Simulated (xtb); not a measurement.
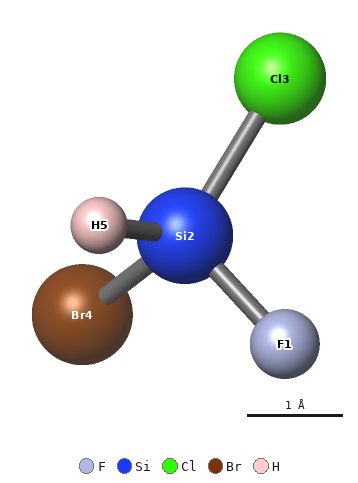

The input geometry (ball-and-stick view, seen at an oblique angle; atoms are numbered from 1 in the order of the input). Bond lengths as drawn: Br–Si 2.18 Å, Cl–Si 1.99 Å, F–Si 1.60 Å and H–Si 1.44 Å.

# Frequency calculation, with input and output: SiHBrClF

System: SiHBrClF.
Method: GFN2-xTB (xtb 6.7.1).

The geometry was optimised with GFN2-xTB.

### Log
```
* xtb version 6.7.1
   ID    Z sym.   atoms
    1    9 F      1
    2   14 Si     2
    3   17 Cl     3
    4   35 Br     4
    5    1 H      5

           -------------------------------------------------
          |                Calculation Setup                |
           -------------------------------------------------

          program call               : xtb geom.xyz --gfn 2 --hess -I xcontrol
          coordinate file            : geom.xyz
          omp threads                :                     1

           -------------------------------------------------
          |                 G F N 2 - x T B                 |
           -------------------------------------------------

      * Hamiltonian:
        H0-scaling (s, p, d)           1.850000    2.230000    2.230000
        zeta-weighting                 0.500000
      * Dispersion:
        s8                             2.700000
        a1                             0.520000
        a2                             5.000000
        s9                             5.000000
      * Repulsion:
        kExp                           1.500000    1.000000
        rExp                           1.000000
      * Coulomb:
        alpha                          2.000000
        third order                    shell-resolved
        anisotropic                    true
        a3                             3.000000
        a5                             4.000000
        cn-shift                       1.200000
        cn-exp                         4.000000
        max-rad                        5.000000

          ...................................................
          :                      SETUP                      :
          :.................................................:
          :  # basis functions                  35          :
          :  # atomic orbitals                  32          :
          :  # shells                           12          :
          :  # electrons                        26          :
          :  max. iterations                   250          :
          :  Hamiltonian                  GFN2-xTB          :
          :  restarted?                      false          :
          :  GBSA solvation                  false          :
          :  PC potential                    false          :
          :  electronic temp.          300.0000000     K    :
          :  accuracy                    1.0000000          :
          :  -> integral cutoff          0.2500000E+02      :
          :  -> integral neglect         0.1000000E-07      :
          :  -> SCF convergence          0.1000000E-05 Eh   :
          :  -> wf. convergence          0.1000000E-03 e    :
          :  Broyden damping             0.4000000          :
          :  net charge                          0          :
          :  unpaired electrons                  0          :
          ...................................................

 iter      E             dE          RMSdq      gap      omega  full diag
   1    -15.6785377 -0.156785E+02  0.970E+00    7.76       0.0  T
   2    -15.7689960 -0.904583E-01  0.466E+00    5.62       1.0  T
   3    -15.7841281 -0.151321E-01  0.321E+00    6.56       1.0  T
   4    -15.7913433 -0.721523E-02  0.218E+00    5.74       1.0  T
   5    -15.7920226 -0.679239E-03  0.148E+00    6.51       1.0  T
   6    -15.7980324 -0.600979E-02  0.847E-01    6.28       1.0  T
   7    -15.7994001 -0.136778E-02  0.554E-01    6.28       1.0  T
   8    -15.7996002 -0.200053E-03  0.369E-01    6.20       1.0  T
   9    -15.7999065 -0.306328E-03  0.128E-01    6.29       1.0  T
  10    -15.7998557  0.508030E-04  0.173E-01    6.33       1.0  T
  11    -15.7999147 -0.590403E-04  0.970E-02    6.28       1.0  T
  12    -15.7999263 -0.115768E-04  0.652E-02    6.28       1.0  T
  13    -15.7999386 -0.122878E-04  0.341E-03    6.30      13.1  T
  14    -15.7999386 -0.116571E-07  0.187E-03    6.30      23.9  T
  15    -15.7999386  0.558306E-08  0.167E-03    6.30      26.8  T
  16    -15.7999386 -0.919249E-08  0.245E-04    6.30     182.7  T
  17    -15.7999386  0.117240E-09  0.230E-04    6.30     194.4  T

   *** convergence criteria satisfied after 17 iterations ***

         #    Occupation            Energy/Eh            Energy/eV
      -------------------------------------------------------------
         1        2.0000           -1.0926590             -29.7328
       ...           ...                  ...                  ...
         7        2.0000           -0.5478298             -14.9072
         8        2.0000           -0.4976128             -13.5407
         9        2.0000           -0.4914795             -13.3738
        10        2.0000           -0.4737098             -12.8903
        11        2.0000           -0.4658010             -12.6751
        12        2.0000           -0.4516779             -12.2908
        13        2.0000           -0.4496463             -12.2355 (HOMO)
        14                         -0.2181272              -5.9355 (LUMO)
        15                         -0.2032082              -5.5296
        16                         -0.1766131              -4.8059
        17                         -0.0989576              -2.6928
        18                         -0.0486453              -1.3237
       ...                                ...                  ...
        32                          1.0866593              29.5695
      -------------------------------------------------------------
                  HL-Gap            0.2315191 Eh            6.3000 eV
             Fermi-level           -0.3338867 Eh           -9.0855 eV

 SCC (total)                   0 d,  0 h,  0 min,  0.009 sec
 SCC setup                      ...        0 min,  0.000 sec (  2.335%)
 Dispersion                     ...        0 min,  0.000 sec (  0.364%)
 classical contributions        ...        0 min,  0.000 sec (  0.220%)
 integral evaluation            ...        0 min,  0.001 sec ( 14.113%)
 iterations                     ...        0 min,  0.005 sec ( 58.377%)
 molecular gradient             ...        0 min,  0.002 sec ( 23.219%)
 printout                       ...        0 min,  0.000 sec (  1.210%)

         :::::::::::::::::::::::::::::::::::::::::::::::::::::
         ::                     SUMMARY                     ::
         :::::::::::::::::::::::::::::::::::::::::::::::::::::
         :: total energy             -15.757803839964 Eh    ::
         :: gradient norm              0.000015907160 Eh/a0 ::
         :: HOMO-LUMO gap              6.299954512408 eV    ::
         ::.................................................::
         :: SCC energy               -15.799937894470 Eh    ::
         :: -> isotropic ES            0.034769468440 Eh    ::
         :: -> anisotropic ES         -0.006866505846 Eh    ::
         :: -> anisotropic XC         -0.024397909095 Eh    ::
         :: -> dispersion             -0.003948374230 Eh    ::
         :: repulsion energy           0.042134054506 Eh    ::
         :: add. restraining           0.000000000000 Eh    ::
         :: total charge              -0.000000000000 e     ::
         :::::::::::::::::::::::::::::::::::::::::::::::::::::

           -------------------------------------------------
          |                Numerical Hessian                |
           -------------------------------------------------
step length          :   0.05000
SCC accuracy         :   0.30000
Hessian scale factor :   1.00000
frozen atoms in %    :   0.00000    0
RMS gradient         :   0.00002
estimated CPU  time      0.00 min

writing file <hessian>.

 projected vibrational frequencies (cm⁻¹)
eigval :       -0.00    -0.00    -0.00     0.00     0.00     0.00
eigval :      126.33   175.06   221.86   431.67   556.70   637.99
eigval :      665.64   848.54  2452.39
           -------------------------------------------------
          |                Property Printout                |
           -------------------------------------------------

    * Orbital Energies and Occupations

         #    Occupation            Energy/Eh            Energy/eV
      -------------------------------------------------------------
         1        2.0000           -1.0926590             -29.7328
         2        2.0000           -0.8928520             -24.2957
         3        2.0000           -0.8502010             -23.1351
         4        2.0000           -0.6827018             -18.5773
         5        2.0000           -0.5530327             -15.0488
         6        2.0000           -0.5517307             -15.0134
         7        2.0000           -0.5478305             -14.9072
         8        2.0000           -0.4976134             -13.5408
         9        2.0000           -0.4914799             -13.3738
        10        2.0000           -0.4737097             -12.8903
        11        2.0000           -0.4658011             -12.6751
        12        2.0000           -0.4516780             -12.2908
        13        2.0000           -0.4496463             -12.2355 (HOMO)
        14                         -0.2181289              -5.9356 (LUMO)
        15                         -0.2032099              -5.5296
        16                         -0.1766147              -4.8059
        17                         -0.0989582              -2.6928
        18                         -0.0486464              -1.3237
        19                         -0.0415123              -1.1296
        20                         -0.0191519              -0.5211
        21                         -0.0163172              -0.4440
        22                         -0.0152986              -0.4163
        23                         -0.0025808              -0.0702
        24                          0.0110489               0.3007
       ...                                ...                  ...
        32                          1.0866583              29.5695
      -------------------------------------------------------------
                  HL-Gap            0.2315174 Eh            6.2999 eV
             Fermi-level           -0.3338876 Eh           -9.0855 eV

     #   Z          covCN         q      C6AA      α(0)
     1   9 F        0.707    -0.245    11.727     4.044
     2  14 Si       3.263     0.583   124.112    22.913
     3  17 Cl       0.814    -0.195   105.203    15.691
     4  35 Br       0.841    -0.113   187.905    22.101
     5   1 H        0.924    -0.030     3.625     2.977

 Mol. C6AA /au·bohr⁶  :       1600.061998
 Mol. C8AA /au·bohr⁸  :      82654.078111
 Mol. α(0) /au        :         67.725806

Wiberg/Mayer (AO) data.
largest (>0.10) Wiberg bond orders for each atom

 ---------------------------------------------------------------------------
     #   Z sym  total        # sym  WBO       # sym  WBO       # sym  WBO
 ---------------------------------------------------------------------------
     1   9 F    1.228 --     2 Si   1.115
     2  14 Si   4.284 --     4 Br   1.162     3 Cl   1.141     1 F    1.115
                             5 H    0.866
     3  17 Cl   1.276 --     2 Si   1.141
     4  35 Br   1.298 --     2 Si   1.162
     5   1 H    0.999 --     2 Si   0.866
 ---------------------------------------------------------------------------

Topologies differ in total number of bonds
Writing topology from bond orders to xtbtopo.mol

molecular dipole:
                 x           y           z       tot (Debye)
 q only:        0.290       0.071      -0.585
   full:        0.851       1.701       0.274       4.885
molecular quadrupole (traceless):
                xx          xy          yy          xz          yz          zz
 q only:       -0.779       0.444       0.332      -1.418      -1.326       0.447
  q+dip:        3.405      -0.977     -10.038      -0.615      -5.522       6.633
   full:        3.552      -1.074      -9.740      -0.287      -5.011       6.189

           -------------------------------------------------
          |               Frequency Printout                |
           -------------------------------------------------
Molecule has no symmetry elements
It seems to be the C1 point group
 projected vibrational frequencies (cm⁻¹)
eigval :       -0.00    -0.00    -0.00     0.00     0.00     0.00
eigval :      126.33   175.06   221.86   431.67   556.70   637.99
eigval :      665.64   848.54  2452.39
 reduced masses (amu)
   1: 54.64   2: 29.25   3: 50.01   4: 33.42   5: 51.08   6: 69.70   7: 42.30   8: 29.81
   9: 29.32  10: 39.26  11: 30.47  12:  3.38  13:  3.04  14: 22.81  15:  1.86
 IR intensities (km·mol⁻¹)
   1:  1.24   2:  0.80   3:  1.85   4:  0.58   5:  0.52   6:  1.62   7:  5.98   8: 25.97
   9: 41.10  10: 25.35  11: 39.54  12:305.48  13:260.08  14:195.52  15:141.62
 Raman intensities (Ä⁴*amu⁻¹)
   1:  0.00   2:  0.00   3:  0.00   4:  0.00   5:  0.00   6:  0.00   7:  0.00   8:  0.00
   9:  0.00  10:  0.00  11:  0.00  12:  0.00  13:  0.00  14:  0.00  15:  0.00
 output can be read by thermo (or use thermo option).
 writing <g98.out> molden fake output.
 recommended (thermochemical) frequency scaling factor: 1.0
           -------------------------------------------------
          |             Thermodynamic Functions             |
           -------------------------------------------------

c1  symmetry found (for desy threshold:  0.10E+00) used in thermo

          ...................................................
          :                      SETUP                      :
          :.................................................:
          :  # frequencies                           9      :
          :  # imaginary freq.                       0      :
          :  linear?                             false      :
          :  only rotor calc.                    false      :
          :  symmetry                               c1      :
          :  rotational number                       1      :
          :  scaling factor                  1.0000000      :
          :  rotor cutoff                   50.0000000 cm⁻¹ :
          :  imag. cutoff                  -20.0000000 cm⁻¹ :
          :.................................................:

    mode    ω/cm⁻¹     T·S(HO)/kcal·mol⁻¹    T·S(FR)/kcal·mol⁻¹   T·S(vib)
   ------------------------------------------------------------------------
       1    126.33    -0.89479 ( 97.61%)    -0.78183 (  2.39%)    -0.89208
       2    175.06    -0.70974 ( 99.34%)    -0.68523 (  0.66%)    -0.70957
       3    221.86    -0.57956 ( 99.74%)    -0.61506 (  0.26%)    -0.57965
   ------------------------------------------------------------------------

   temp. (K)  partition function   enthalpy   heat capacity  entropy
                                   cal/mol     cal/K/mol   cal/K/mol   J/K/mol
 298.15  VIB   7.96                 1639.012     10.529      9.610
         ROT  0.301E+06              888.752      2.981     28.048
         INT  0.239E+07             2527.764     13.510     37.658
         TR   0.202E+28             1481.254      4.968     41.164
         TOT                        4009.0182    18.4779    78.8218   329.7904

       T/K    H(0)-H(T)+PV         H(T)/Eh          T*S/Eh         G(T)/Eh
   ------------------------------------------------------------------------
    298.15    0.638878E-02    0.203224E-01    0.374508E-01   -0.171283E-01
   ------------------------------------------------------------------------

         :::::::::::::::::::::::::::::::::::::::::::::::::::::
         ::                  THERMODYNAMIC                  ::
         :::::::::::::::::::::::::::::::::::::::::::::::::::::
         :: total free energy         -15.774932187357 Eh   ::
         ::.................................................::
         :: total energy              -15.757803840142 Eh   ::
         :: zero point energy           0.013933658142 Eh   ::
         :: G(RRHO) w/o ZPVE           -0.031062005357 Eh   ::
         :: G(RRHO) contrib.           -0.017128347215 Eh   ::
         :::::::::::::::::::::::::::::::::::::::::::::::::::::

           -------------------------------------------------
          | TOTAL ENERGY              -15.757803840142 Eh   |
          | TOTAL ENTHALPY            -15.737481404886 Eh   |
          | TOTAL FREE ENERGY         -15.774932187357 Eh   |
          | GRADIENT NORM               0.000015052586 Eh/α |
          | HOMO-LUMO GAP               6.299909706124 eV   |
           -------------------------------------------------

------------------------------------------------------------------------
------------------------------------------------------------------------
 total:
 *  cpu-time:     0 d,  0 h,  0 min,  0.333 sec
 * ratio c/w:     0.984 speedup
 SCF:
 *  cpu-time:     0 d,  0 h,  0 min,  0.009 sec
 * ratio c/w:     0.974 speedup
 analytical hessian:
 *  cpu-time:     0 d,  0 h,  0 min,  0.309 sec
 * ratio c/w:     0.987 speedup
```

### File vibspectrum
```
$vibrational spectrum
#  mode     symmetry     wave number   IR intensity    selection rules
#                         cm**(-1)      (km*mol⁻¹)        IR
     1                      -0.00         0.00000          -
     2                      -0.00         0.00000          -
     3                      -0.00         0.00000          -
     4                       0.00         0.00000          -
     5                       0.00         0.00000          -
     6                       0.00         0.00000          -
     7        a            126.33         5.97940         YES
     8        a            175.06        25.97280         YES
     9        a            221.86        41.10396         YES
    10        a            431.67        25.35098         YES
    11        a            556.70        39.53899         YES
    12        a            637.99       305.47967         YES
    13        a            665.64       260.07848         YES
    14        a            848.54       195.51613         YES
    15        a           2452.39       141.61694         YES
$end
```

### Standard error
```
normal termination of xtb
```

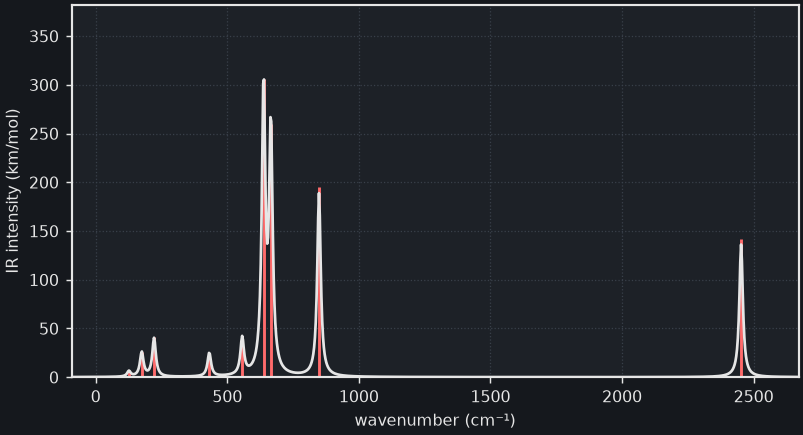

Harmonic infrared spectrum, unscaled: sticks (degenerate modes added up, dark ones marked on the axis) with a Lorentzian envelope of 16 cm⁻¹ full width, scaled to the tallest stick. 9 modes from 126 to 2452 cm⁻¹, none imaginary. The strongest line is at 638 cm⁻¹ (305 km/mol). All modes, in cm⁻¹ (km/mol): 126 (6.0), 175 (26), 222 (41), 432 (25), 557 (40), 638 (305), 666 (260), 849 (196), 2452 (142).

This output came from the following input.

### Input (geom.xyz)
```
5

F     -1.403429     0.697201     0.314247
Si     0.042997     0.125748    -0.053644
Cl     1.224640     0.319899     1.537656
Br    -0.327511    -1.966387    -0.558032
H      0.463313     0.823539    -1.240227
```

### File xcontrol
```
$hess
   step=0.05
$end
```

Run as:
```bash
xtb geom.xyz --gfn 2 --hess -I xcontrol > geom.out
```

### Key numbers

- outcome: converged
- electrons treated: 26
- total energy: −15.757804 hartree
- dispersion energy: −0.003948 hartree
- basis functions: 35
- HOMO: −12.24 eV
- LUMO: −5.94 eV
- zero-point energy: 0.013934 hartree
- dipole moment: 4.88 D
- wavenumbers, lowest and highest: 126 and 2452 cm⁻¹
- hardware: 1 thread of Intel Xeon @ 2.50GHz (Skylake/Cascade Lake), 189 GiB of memory available, shared host
- peak memory: 0.072 GiB

### Notes

Settings chosen away from the usual ones: method = gfn2-xtb; task = frequencies; x = {"hess_step": 0.05}; geo = {"prev": "A"}. These settings are looser than, or depart from, a standard set-up, so the numbers are not reference values for this system.
